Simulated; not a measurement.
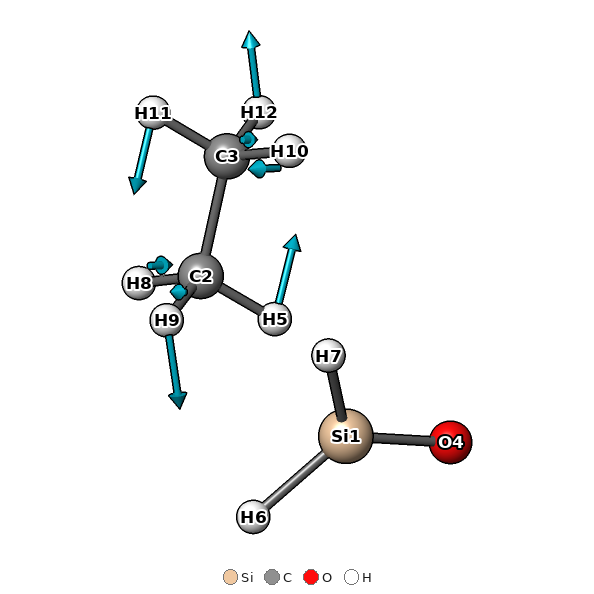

The arrows show one normal mode. Harmonic vibrations computed with RKS PBE0-D4/def2-TZVP at a stationary point of the same level.

### Describe the motion.

Mostly C–C–H bending.

### Estimate its harmonic wavenumber.

1222 cm⁻¹; it is mode 15 of 30 counted from the lowest.

Time and hardware: the PBE0-D4/def2-TZVP vibrational analysis behind this needed 3.6 min (wall time) on 4 threads of Intel Xeon Platinum 8175M. Shared host; development build.
